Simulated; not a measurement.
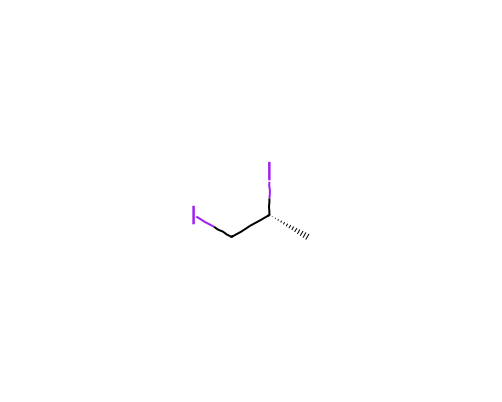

(Drawn from a calculation with the program.)

A structural formula.

> Transcribe the drawing into SMILES.

C[C@@H](I)CI

> What is the molecular formula?

C3H6I2.

Time and hardware: the PBE0-D4/def2-TZVP relaxation behind this (11 atoms in its input) took 16 s of wall time on one NVIDIA H100 GPU, with 2 threads of AMD EPYC 7R13. The host and GPU were shared, and the program was a development build.
